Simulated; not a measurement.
# Layer-resolved density of states of 2H-MoSe₂ monolayer

The density of states of 2H-MoSe₂ monolayer, projected onto the atoms of each layer (PBE-D3(BJ), 48 × 48 k-points in the plane). Symbols along the top name the layers, the dashed line is the valence edge. The brightest or darkest 1 % of values share one colour.

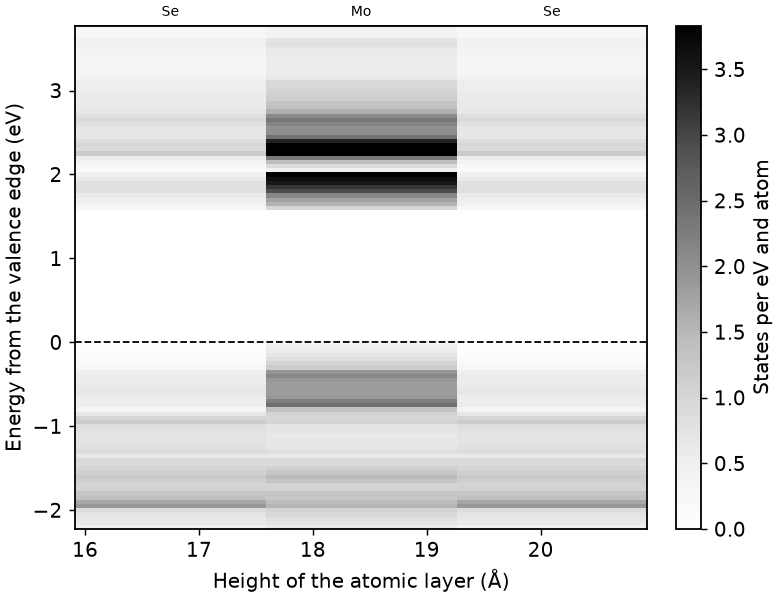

On this mesh of k-points the gap is 1.56 eV, and no layer has states in it. In the top 1 eV of the valence band the Mo layer at 18.4 Å has the most states per atom (1.39 per eV), in the lowest 1 eV of the conduction band the Mo layer at 18.4 Å (2.49).

Values given without a source come from calculations.

Cost of the run (SCF, bands and DOS, PBE-D3(BJ), MoSe2, 3 atoms, k-mesh 48×48×1, cutoff 420 eV): 80 s of wall time on 4 threads of Arm Neoverse V2, shared host.
